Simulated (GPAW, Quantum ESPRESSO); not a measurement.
# Cl K ELNES/XANES of LiCl (Fm-3m) from DFT, part 3 of 5

Do two independent programs agree on the Cl K edge of LiCl (Fm-3m)? The same cell and functional are run with XSpectra and with GPAW.

Quantum ESPRESSO 7.5 and GPAW 26.7.0; core-hole supercells, plane-wave PAW PBE.

So far. Step 8 (Spectrum with FCH, Cl atom 1 (Quantum ESPRESSO)): The hole costs E(hole) − E(ground) = 2831.09 eV, and the lowest empty level of the hole cell lies at 7.51 eV, which puts the zero at 2838.60 eV. One term is added: -17.92 eV, since the hole is spin-paired here and a spin-polarised one costs that much less in the free atom (computed apart). The photon energy is then 2820.68 eV. The functional and the charged cell's background leave an error of a few eV in such absolute values.

The database entry behind the starting cell differs from later determinations by our own check (0.1 to 0.3 % short, probably kX units), so it need not match the best structure at ambient conditions.

### Step 9. Another broadening

Level of this step: X-ray absorption near-edge structure, plane-wave PAW PBE, one-electron final states by a Lanczos continued fraction (Quantum ESPRESSO).

The final state's lifetime shortens with energy, so measured features broaden above the edge; the saved Lanczos coefficients are redrawn with a width that grows.

Input file xspectra_plot.in:

```
&input_xspectra
   calculation='xanes_dipole', edge='K'
   prefix='x', outdir='tmp', xiabs=1, xe0=4.7982
   xonly_plot=.true., x_save_file='xanes.sav'
   xniter=3000, xcheck_conv=20, xerror=0.005
   xcoordcrys=.false., xepsilon(1)=1, xepsilon(2)=0, xepsilon(3)=0
/
&plot
   xnepoint=413, xemin=-10, xemax=45, terminator=.true., cut_occ_states=.true.
   gamma_mode='variable', gamma_energy(1)=4, gamma_energy(2)=25, gamma_value(1)=0.32, gamma_value(2)=2.5
/
&pseudos
   filecore='../Cl.wfc'
/
&cut_occ
   cut_desmooth=0.1, cut_stepl=0.05, cut_stepu=0.05, cut_ierror=1e-5
/
4 5 5 0 0 0
```

Started as:

```console
$ OMP_NUM_THREADS=1 xspectra.x -in xspectra_plot.in > xspectra_plot.out
```

Numbers of over 12 decimals in the logs are rounded to 6 here.

Log:

```text
     [... banner and references ...]
Reading input_file
     -------------------------------------------------------------------------

     calculation: xanes_dipole

     xonly_plot: TRUE
        => only the spectrum plot

     main plot parameters:
        cut_occ_states: TRUE
        gamma_mode:  variable
        -> first, constant up to point ( 4.00, 0.32) [eV]
        -> then, linear up to point (25.00, 2.50) [eV]
        -> finally, constant up to xemax
        xemin [eV]: -10.00
        xemax [eV]:  45.00
        xnepoint:  413
[...]
xemin [eV]: -10.00
        xemax [eV]:  45.00
        xnepoint:  413
        energy-dependent broadening parameter:
         -> first, constant up to point ( 4.00, 0.32) [eV]
         -> then, linear up to point (25.00, 2.50) [eV]
         -> finally, constant up to xemax
        Core level energy [eV]:  -2822.
         (from electron binding energy of neutral atoms in X-ray data booklet)

     Cross-section successfully written in xanes.dat

     -------------------------------------------------------------------------
                                END JOB XSpectra
     -------------------------------------------------------------------------
[key lines of the parts left out:]
Fermi level [eV]:   2.0866
```

Run time: 3.1 s. Hardware: 1 MPI rank of Intel Xeon 6975P-C (Granite Rapids), shared host; peak memory 0.05 GiB.

With a Lorentzian half width 0.32 eV up to 4 eV, rising linearly to 2.5 eV at 25 eV (counted from xe0, 2.7 eV below the zero used here), the maxima are 3.8 eV (2.59) and 16.1 eV (1.01).

### Step 10. Supercell with XCH, Cl atom 1 (Quantum ESPRESSO)

The holes are 6.3 Å apart. The excited electron is kept in the cell, where it fills the lowest empty states and screens the hole.

Changed against the first core-hole run: core hole to XCH.

Input file scf.in:

```
&control
   calculation='scf', prefix='x', pseudo_dir='../pp', outdir='tmp', tprnfor=.true.
/
&system
   ibrav=0, nat=12, ntyp=3, nbnd=38
   ecutwfc=51, ecutrho=360
   occupations='smearing', smearing='gaussian', degauss=0.003
/
&electrons
   conv_thr=1.2e-07, electron_maxstep=120
   mixing_beta=0.5
/
ATOMIC_SPECIES
Cl0 1.0 Cl.pbe-nl-kjpaw-1sch.UPF
Cl 1.0 Cl.pbe-nl-kjpaw.UPF
Li 1.0 Li.pbe-sl-kjpaw.UPF
CELL_PARAMETERS angstrom
  2.56477000 5.12954000 2.56477000
  5.12954000 -2.56477000 -2.56477000
  -2.56477000 5.12954000 -2.56477000
ATOMIC_POSITIONS crystal
Cl0  0.75000000 0.00000000 0.75000000
Cl   0.25000000 0.33333333 0.91666667
Cl   0.75000000 0.66666667 0.08333333
Cl   0.75000000 0.33333333 0.41666667
Cl   0.25000000 0.66666667 0.58333333
Cl   0.25000000 0.00000000 0.25000000
Li   0.00000000 0.00000000 0.00000000
Li   0.50000000 0.33333333 0.16666667
Li   0.00000000 0.66666667 0.33333333
Li   0.00000000 0.33333333 0.66666667
Li   0.50000000 0.66666667 0.83333333
Li   0.50000000 0.00000000 0.50000000
K_POINTS automatic
3 4 4 0 0 0
```

Started as:

```console
$ OMP_NUM_THREADS=1 mpirun --oversubscribe --bind-to none -np 4 pw.x -nk 4 -in scf.in > scf.out
```

Log:

```text
     [... banner and references ...]
[banner, memory and clock lines left out]
using ibrav=0 with symmetry is DISCOURAGED, use correct ibrav instead

     G-vector sticks info

     bravais-lattice index     =            0
     lattice parameter (alat)  =      11.8720  a.u.
     unit-cell volume          =    1366.2278 (a.u.)^3
     number of atoms/cell      =           12
     number of atomic types    =            3
     number of electrons       =        61.00
     number of Kohn-Sham states=           38
     kinetic-energy cutoff     =      51.0000  Ry
     charge density cutoff     =     360.0000  Ry
     scf convergence threshold =      1.2E-07
     mixing beta               =       0.5000
     number of iterations used =            8  plain     mixing
     Exchange-correlation= SLA  PW   PBX  PBC
                           (   1   4   3   4   0   0   0)

     celldm(1)=  11.871973  celldm(2)=   0.000000  celldm(3)=   0.000000
     celldm(4)=   0.000000  celldm(5)=   0.000000  celldm(6)=   0.000000

     crystal axes: (cart. coord. in units of alat)
               a(1) = (   0.408248   0.816497   0.408248 )
               a(2) = (   0.816497  -0.408248  -0.408248 )
               a(3) = (  -0.408248   0.816497  -0.408248 )

     reciprocal axes: (cart. coord. in units 2 pi/alat)
               b(1) = (  0.612372  0.612372  0.612372 )
               b(2) = (  0.816497 -0.000000 -0.816497 )
               b(3) = ( -0.204124  0.612372 -1.020621 )

     PseudoPot. #1 for Cl:     Pseudo is Projector augmented-wave + core cor, Zval =  8.0

     PseudoPot. #2 for Cl:     Pseudo is Projector augmented-wave + core cor, Zval =  7.0

[...]
estimated scf accuracy    <       0.00000039 Ry

     iteration #  8     ecut=    51.00 Ry     beta= 0.50
     Davidson diagonalization with overlap
     ethr =  6.36E-10,  avg # of iterations =  5.0

     End of self-consistent calculation

          k = 0.0000 0.0000 0.0000 (  8463 PWs)   bands (ev):

   -41.7364 -41.7354 -41.6721 -41.6703 -41.6699 -41.6699 -16.6899 -11.4129
   -10.9316 -10.8011 -10.7938 -10.7588  -4.0809  -4.0584  -4.0378  -0.7272
    -0.5327  -0.3445  -0.2148   0.0199   0.0790   0.1247   0.4901   1.0486
     1.1185   1.2160   1.3670   1.7117   1.7699   1.7808   7.3927   8.3801
     9.4399   9.8554  10.2544  10.3412  10.6303  10.7715

     [... bands of 16 further k-points ...]

     the Fermi energy is     8.3420 ev

!    total energy              =    -568.60646695 Ry
     total all-electron energy =     -5421.190777 Ry
     estimated scf accuracy    <       0.00000008 Ry
     smearing contrib. (-TS)   =      -0.00026762 Ry
     internal energy E=F+TS    =    -568.60619933 Ry

     The total energy is F=E-TS. E is the sum of the following terms:
     one-electron contribution =     -69.41387897 Ry
     hartree contribution      =      51.56979188 Ry
     xc contribution           =     -64.50079322 Ry
     ewald contribution        =    -200.48439314 Ry
     one-center paw contrib.   =    -285.77692588 Ry

     convergence has been achieved in   8 iterations

     Forces acting on atoms (cartesian axes, Ry/au):

     atom    1 type  1   force =    -0.00000000    0.00000000    0.00000000
     atom    2 type  2   force =    -0.00102238    0.00000000    0.00102238
     atom    3 type  2   force =    -0.00059053    0.00000000    0.00059053
[...]
atom   11 type  3   force =    -0.02540534    0.00018362   -0.00067229
     atom   12 type  3   force =     0.00010413   -0.02633089    0.00010413

     Total force =     0.063055     Total SCF correction =     0.000228

     XML data file, charge density, pseudopotentials, collected wavefunctions
```

Run time: 21 s. Hardware: 4 MPI ranks; peak memory 0.21 GiB.

Energy with the hole: -73759.058 eV, cores included.

### Step 11. Excitation energy, Cl atom 1 (Quantum ESPRESSO)

With the excited electron kept in the cell the system stays neutral, and the energy difference is an excitation energy by itself. In a small cell that electron takes up a good share of the lowest empty band, or all of one, which shifts the value from the true onset.

The total-energy difference is 2839.28 eV. With the free-atom term of -17.92 eV for this edge, the photon energy is 2821.36 eV.

### Step 12. The field without a hole (GPAW)

The second program starts from its own ground state, on the same cell and functional.

Input file scf.py:

```python
import numpy as np
from ase import Atoms
from ase.parallel import parprint, paropen
from gpaw import GPAW, PW, FermiDirac, Mixer, MixerDif, setup_paths
from gpaw.test import gen
setup_paths.insert(0, '.')
gen('Cl', name='nch1s', xcname='PBE', corehole=(1, 0, 0), write_xml=True)
from gpaw.mpi import world
world.barrier()

atoms = Atoms('ClLi',
    cell=[[0, 2.56477, 2.56477],
     [2.56477, 0, 2.56477],
     [2.56477, 2.56477, 0]],
    scaled_positions=[[0.5, 0.5, 0.5],
     [0, 0, 0]],
    pbc=True)
atoms.calc = calc = GPAW(legacy_gpaw=True, mode=PW(500, force_complex_dtype=True), xc='PBE', setups={0: 'nch1s'},
    kpts={'size': (8, 8, 8), 'gamma': True}, occupations=FermiDirac(0.05),
    charge=0, mixer=Mixer(0.1, 5, 50), maxiter=150,
    convergence={'density': 0.0001, 'eigenstates': 1e-6}, txt='scf.txt')
energy = atoms.get_potential_energy() + calc.get_reference_energy()
ef = calc.get_fermi_level()
out = dict(energy=energy, fermi=ef, forces=atoms.get_forces().tolist())
parprint(f'all-electron energy {energy:.4f} eV, Fermi level {ef:.4f} eV')
ev = np.array([[calc.get_eigenvalues(k, s) for k in range(len(calc.get_ibz_k_points()))] for s in range(calc.get_number_of_spins())])
out['homo'], out['lumo'], out['counts'] = ev[ev < ef].max(), ev[ev > ef].min(), sorted(set((ev < ef).sum((0, 2)).tolist()))
out['filled'] = (ev[:, 0] < ef).sum(1).tolist()
import json
with paropen('out.json', 'w') as f:
    json.dump(out, f)
```

Started as:

```console
$ OMP_NUM_THREADS=1 mpirun -n 4 gpaw python scf.py
```

Log:

```text
Input parameters:
  convergence: {density: 0.0001,
                eigenstates: 1e-06}
  kpts: {gamma: True,
         size: (8, 8, 8)}
  maxiter: 150
  mixer: {backend: pulay,
          beta: 0.1,
          method: separate,
          nmaxold: 5,
          weight: 50}
  mode: {ecut: 500.0,
         force_complex_dtype: True,
         name: pw}
  occupations: {fixmagmom: False,
                name: fermi-dirac,
[...]
--------------------------------
3s(2) :    -0.760286     1.142313
*s    :     0.239714
3p(5) :    -0.315843     1.009618
*p    :     0.684157
*d    :     0.000000
--------------------------------

Diagonalizing with gridspacing h=0.050

state   all-electron     PAW
-------------------------------
3s:      -0.760286    -0.760986
3p:      -0.315843    -0.316518
*d:                    0.045488
*f:                    0.075580
-------------------------------
all-electron energy -12765.0765 eV, Fermi level 3.5471 eV
[key lines of the parts left out:]
Converged after 9 iterations.
Dipole moment: (-0.000000, -0.000000, -0.000000) |e|*Ang
Free energy:     -7.338934
Fermi level: 3.54705
```

Hardware: 4 MPI ranks.

The mesh shows a gap of 6.32 eV, so the hole is first treated in a charged cell, without the excited electron.

### Step 13. Spectrum without a core hole, Cl atom 1 (GPAW)

Without a hole the spectrum is the empty density of states of the right symmetry on the absorber, weighted by matrix elements. It needs only the small cell and serves as the baseline. The data set with a hole of occupation 0 only carries the core orbital.

Input file xas.py:

```python
import numpy as np
from ase import Atoms
from ase.parallel import parprint, paropen
from gpaw import GPAW, PW, FermiDirac, Mixer, MixerDif, setup_paths
from gpaw.test import gen
setup_paths.insert(0, '.')
gen('Cl', name='nch1s', xcname='PBE', corehole=(1, 0, 0), write_xml=True)
from gpaw.mpi import world
world.barrier()

atoms = Atoms('ClLi',
    cell=[[0, 2.56477, 2.56477],
     [2.56477, 0, 2.56477],
     [2.56477, 2.56477, 0]],
    scaled_positions=[[0.5, 0.5, 0.5],
     [0, 0, 0]],
    pbc=True)
atoms.calc = calc = GPAW(legacy_gpaw=True, mode=PW(500, force_complex_dtype=True), xc='PBE', setups={0: 'nch1s'},
    kpts={'size': (8, 8, 8), 'gamma': True}, occupations=FermiDirac(0.02),
    charge=0, mixer=Mixer(0.1, 5, 50), maxiter=150,
    convergence={'density': 0.0001, 'eigenstates': 1e-6}, txt='scf.txt')
energy = atoms.get_potential_energy() + calc.get_reference_energy()
ef = calc.get_fermi_level()
out = dict(energy=energy, fermi=ef, forces=atoms.get_forces().tolist())
parprint(f'all-electron energy {energy:.4f} eV, Fermi level {ef:.4f} eV')
ev = np.array([[calc.get_eigenvalues(k, s) for k in range(len(calc.get_ibz_k_points()))] for s in range(calc.get_number_of_spins())])
out['homo'], out['lumo'], out['counts'] = ev[ev < ef].max(), ev[ev > ef].min(), sorted(set((ev < ef).sum((0, 2)).tolist()))
out['filled'] = (ev[:, 0] < ef).sum(1).tolist()

from ase.units import Ha
from gpaw.xas import dipole_matrix_elements
nb = int(calc.get_number_of_electrons() / 2) + 23
top = nb
nscf = calc.fixed_density(kpts={'size': (7, 7, 7), 'gamma': True},
    convergence={'eigenstates': 1.0}, txt='nscf.txt')
nscf.diagonalize_full_hamiltonian(nbands=nb)
cell = atoms.cell.array
ops = [cell.T @ U.T @ np.linalg.inv(cell.T) for U in nscf.wfs.kd.symmetry.op_scc]
filled = [4]  # bands filled in the ground state, by spin
E = np.arange(-25, 34, 0.1)
fwhm = np.interp(E, [4, 25], [0.9, 3.5])
Y, X, zero, highest = 0, 0, 1e9, 1e9
for spin in range(nscf.get_number_of_spins()):
    wfs = nscf.wfs
    mine = wfs.bd.get_slice()  # this rank's bands
    A = dipole_matrix_elements(wfs.setups[0])
    eps = np.zeros((wfs.kd.nibzkpts, nb))
    d = np.zeros((3, A.shape[1], wfs.kd.nibzkpts, nb), complex)
    for kpt in wfs.kpt_u:
        if kpt.s == spin and 0 in kpt.P_ani:
            eps[kpt.k, mine] = kpt.eps_n * Ha
            d[:, :, kpt.k, mine] = (kpt.weight * wfs.nspins / 2) ** 0.5 * np.inner(A, kpt.P_ani[0])
    world.sum(eps)
    world.sum(d)
    T = np.einsum('amkn,bmkn->abkn', d, d.conj()).real
    T = sum(np.einsum('ai,ijkn,bj->abkn', R, T, R) for R in ops) / len(ops)
    empty = np.ones_like(eps, bool) & (np.arange(nb) >= filled[spin])
    zero, highest = min(zero, eps[empty].min()), min(highest, eps[:, top - 1].min())
    lines = [(eps, T, empty)] if spin == 0 else lines + [(eps, T, empty)]
for eps, T, empty in lines:
    f = np.einsum('aakn->akn', T).reshape(3, -1)
    x = eps.ravel() - zero
    w = np.interp(x, E, fwhm) / 2.35482
    g = np.exp(-0.5 * ((E[:, None] - x) / w) ** 2) / (w * (2 * np.pi) ** 0.5)
    Y = Y + (f * empty.ravel()) @ g.T
    X = X + (f * ~empty.ravel()) @ g.T
out.update(E=E.round(2).tolist(), xas=Y.tolist(), xes=X.tolist(), zero=zero, valid=highest - zero, nk=len(eps), nb=nb)
for i in range(0, len(E), 10):
    parprint(f'{E[i]:7.2f}', *(f'{v:10.3e}' for v in Y[:, i]))
import json
with paropen('out.json', 'w') as f:
    json.dump(out, f)
```

Started as:

```console
$ OMP_NUM_THREADS=1 mpirun -n 4 gpaw python xas.py
```

Log:

```text
Input parameters:
  convergence: {density: 0.0001,
                eigenstates: 1e-06}
  kpts: {gamma: True,
         size: (8, 8, 8)}
  maxiter: 150
  mixer: {backend: pulay,
          beta: 0.1,
          method: separate,
          nmaxold: 5,
          weight: 50}
  mode: {ecut: 500.0,
         force_complex_dtype: True,
         name: pw}
  occupations: {fixmagmom: False,
                name: fermi-dirac,
[...]
*p    :     0.684157
*d    :     0.000000
--------------------------------

Diagonalizing with gridspacing h=0.050

state   all-electron     PAW
-------------------------------
3s:      -0.760286    -0.760986
3p:      -0.315843    -0.316518
*d:                    0.045488
*f:                    0.075580
-------------------------------
all-electron energy -12765.0765 eV, Fermi level 3.5471 eV
[...]
32.00  2.351e-06  2.351e-06  2.351e-06
  33.00  2.190e-06  2.190e-06  2.190e-06
[key lines of the parts left out:]
Converged after 9 iterations.
Dipole moment: (-0.000000, -0.000000, -0.000000) |e|*Ang
Free energy:     -7.338934
Fermi level: 3.54705
```

The Cl K spectrum, Cl atom 1, no core hole (energy from the lowest empty level; intensity scaled to a mean of 1 over the first 20 eV):

| E (eV) | intensity |
| --- | --- |
| -2.0 | 0.00 |
| -0.5 | 0.00 |
| 1.0 | 0.37 |
| 2.5 | 0.96 |
| 4.0 | 2.57 |
| 5.5 | 2.45 |
| 7.0 | 0.83 |
| 8.5 | 0.86 |
| 10.0 | 0.39 |
| 11.5 | 0.50 |
| 13.0 | 0.73 |
| 14.5 | 0.91 |
| 16.0 | 0.97 |
| 17.5 | 0.88 |
| 19.0 | 0.73 |
| 20.5 | 0.75 |
| 22.0 | 0.94 |
| 23.5 | 0.97 |
| 25.0 | 0.81 |
| 26.5 | 0.80 |
| 28.0 | 0.92 |
| 29.5 | 1.07 |
| 31.0 | 1.12 |

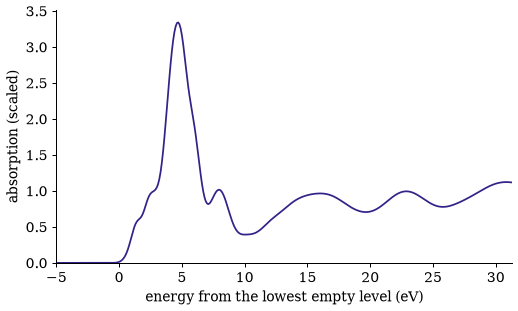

The Cl K edge, Cl atom 1, no core hole: main maxima at 4.7, 8.0 and 22.9 eV.

Main maxima below 24 eV (height): 4.7 eV (3.34), 8.0 eV (1.02), 16.0 eV (0.97) and 22.9 eV (0.99). 

The same matrix elements for filled bands give the Cl K emission of Cl atom 1 (ground-state approximation; energy from the lowest empty level, largest value 1):

| E (eV) | emission |
| --- | --- |
| -24.0 | 0.00 |
| -22.5 | 0.00 |
| -21.0 | 0.00 |
| -19.5 | 0.00 |
| -18.0 | 0.00 |
| -16.5 | 0.00 |
| -15.0 | 0.00 |
| -13.5 | 0.00 |
| -12.0 | 0.00 |
| -10.5 | 0.00 |
| -9.0 | 0.35 |
| -7.5 | 0.74 |
| -6.0 | 0.18 |
| -4.5 | 0.00 |
| -3.0 | 0.00 |
| -1.5 | 0.00 |
| 0.0 | 0.00 |
| 1.5 | 0.00 |
| 3.0 | 0.00 |

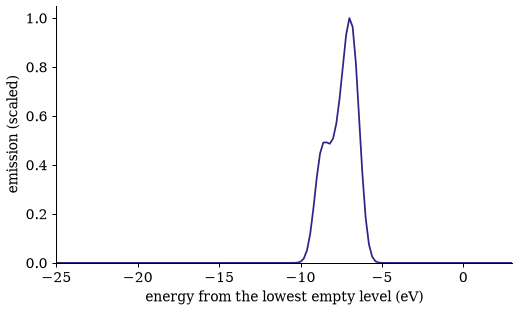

X-ray emission from the filled bands.

Emission maxima: -7.0 eV (1.00).

### Step 14. Supercell without a hole, the energy reference (GPAW)

Total energies of two programs can't be mixed, so the cell and mesh of GPAW's hole run get a reference energy of their own.

Edit scf.py of step 12 so:

```diff
@@ -10,11 +10,21 @@
 
-atoms = Atoms('ClLi',
-    cell=[[0, 2.56477, 2.56477],
-     [2.56477, 0, 2.56477],
-     [2.56477, 2.56477, 0]],
-    scaled_positions=[[0.5, 0.5, 0.5],
-     [0, 0, 0]],
+atoms = Atoms('Cl6Li6',
+    cell=[[2.56477, 5.12954, 2.56477],
+     [5.12954, -2.56477, -2.56477],
+     [-2.56477, 5.12954, -2.56477]],
+    scaled_positions=[[0.75, 0, 0.75],
+     [0.25, 0.33333333, 0.91666667],
+     [0.75, 0.66666667, 0.08333333],
+     [0.75, 0.33333333, 0.41666667],
+     [0.25, 0.66666667, 0.58333333],
+     [0.25, 0, 0.25],
+     [0, 0, 0],
+     [0.5, 0.33333333, 0.16666667],
+     [0, 0.66666667, 0.33333333],
+     [0, 0.33333333, 0.66666667],
+     [0.5, 0.66666667, 0.83333333],
+     [0.5, 0, 0.5]],
     pbc=True)
 atoms.calc = calc = GPAW(legacy_gpaw=True, mode=PW(500, force_complex_dtype=True), xc='PBE', setups={0: 'nch1s'},
-    kpts={'size': (8, 8, 8), 'gamma': True}, occupations=FermiDirac(0.05),
+    kpts={'size': (3, 3, 3), 'gamma': True}, occupations=FermiDirac(0.02),
     charge=0, mixer=Mixer(0.1, 5, 50), maxiter=150,
```

Started as:

```console
$ OMP_NUM_THREADS=1 mpirun -n 4 gpaw python scf.py
```

Log:

```text
Input parameters:
  convergence: {density: 0.0001,
                eigenstates: 1e-06}
  kpts: {gamma: True,
         size: (3, 3, 3)}
  maxiter: 150
  mixer: {backend: pulay,
          beta: 0.1,
          method: separate,
          nmaxold: 5,
          weight: 50}
  mode: {ecut: 500.0,
         force_complex_dtype: True,
         name: pw}
  occupations: {fixmagmom: False,
                name: fermi-dirac,
[...]
--------------------------------
3s(2) :    -0.760286     1.142313
*s    :     0.239714
3p(5) :    -0.315843     1.009618
*p    :     0.684157
*d    :     0.000000
--------------------------------

Diagonalizing with gridspacing h=0.050

state   all-electron     PAW
-------------------------------
3s:      -0.760286    -0.760986
3p:      -0.315843    -0.316518
*d:                    0.045488
*f:                    0.075580
-------------------------------
all-electron energy -76590.4592 eV, Fermi level 3.5470 eV
[key lines of the parts left out:]
Converged after 9 iterations.
Dipole moment: (-0.000000, 0.000000, -0.000000) |e|*Ang
Free energy:    -44.035600
Fermi level: 3.54705
```

Reference energy: -76590.459 eV with the cores included.

(Continued in part 4 of 5.)

[Banner, clock and machine lines of the logs are left out without a mark of their own.]

[Logs are printed without paths, hosts, clocks, repeated set-up lines and the standing remarks that a program may print on its own settings, such as how far it seeks lower states.]

[Hosts, paths, dates, database ids (printed as entryN), source tags and the programs' standing remarks are cut or masked in the printed files.]

[Lists of maxima count a maximum above −3 eV only where it reaches 4 % of the highest in the window and stands out from its surroundings by 2 % of it (1.5 % where it reaches 55 %); shoulders and weaker maxima are passed over, and of the rest the first, up to two pre-edge ones and the few strongest are named.]
